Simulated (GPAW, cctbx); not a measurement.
# How the cutoff changes the density of Ti₃Sn

Ti₃Sn in the cubic space group Pm3̄m, with a = 4.165 Å. Three structure factors of the conventional cell, by PBE in GPAW, with cutoffs from 250 eV to 750 eV on a 6 × 6 × 6 mesh. The geometry is the one relaxed with PBE.

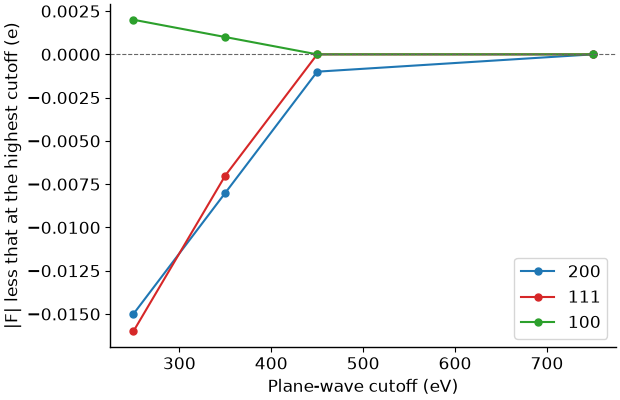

At 250 eV the worst of the three is off by 0.016 e from the last run. From 450 eV on, all three stay within 0.005 e of it. Bonding changes these structure factors by 0.43, 0.32 and 0.18 e, so even the coarsest run gives the change well.

Values given without a source come from calculations.

Wall times of the underlying runs (Ti3Sn), on shared hosts:

| program | run | level | atoms | k-mesh | cutoff | hardware | runs | wall time |
| --- | --- | --- | --- | --- | --- | --- | --- | --- |
| GPAW | SCF and density | PBE | 4 | 6×6×6 | 450 eV | 4 MPI ranks of Arm Neoverse N1 | 1 | 18 s |
| cctbx | structure factors | – | – | – | – | 1 thread of Arm Neoverse N1 | 4 | 0.45 to 0.52 s each |
| GPAW | SCF and density | PBE | 4 | 6×6×6 | 250 eV | 4 MPI ranks of Arm Neoverse N1 | 1 | 11 s |
| GPAW | SCF and density | PBE | 4 | 6×6×6 | 350 eV | 4 MPI ranks of Arm Neoverse N1 | 1 | 14 s |
| GPAW | SCF and density | PBE | 4 | 6×6×6 | 750 eV | 4 MPI ranks of Arm Neoverse N1 | 1 | 32 s |

Each time is that of one step. Some steps read the files of earlier runs, which need not all be listed here.
